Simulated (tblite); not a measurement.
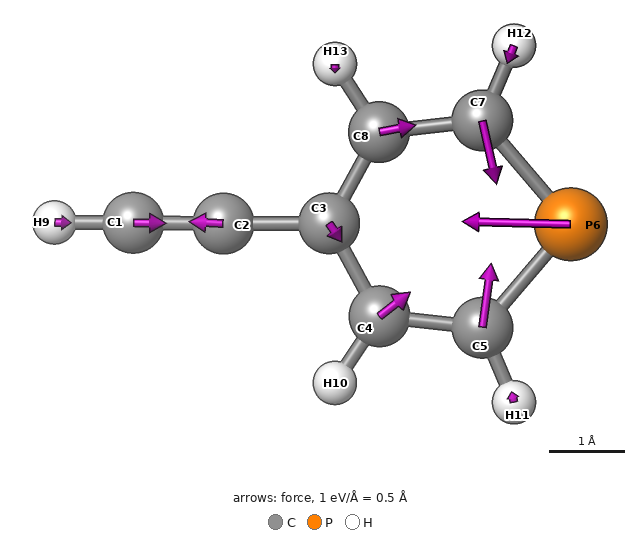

Starting geometry of C7H5P with the computed forces as purple arrows. A ball-and-stick model, seen face on.

Level of theory: tblite, GFN2-xTB geometry optimisation, gas phase. 

**What follows when this structure is relaxed?**

It isn't relaxed: the largest force vector, on P6, is 2.96 eV/Å. The final displacements follow the starting forces only in part (cosine between the two patterns 0.74). After 14 geometry steps the energy has fallen by 0.325 eV. The largest moves after the best rigid fit, 0.083 Å, are those of P6 and H12. By element the largest moves are H 0.083 Å, P 0.082 Å, C 0.068 Å. Among the contacts that change: C5–P6 1.835 → 1.737 Å, C3–C4 1.422 → 1.397 Å, C7–C8 1.398 → 1.375 Å, C4–C5 1.394 → 1.375 Å. Among the angles between lasting bonds that change: C7–C8–H13 116.3° → 119.0°. The run took 0.09 s on 1 thread of Arm Neoverse V1, with other jobs on the host.
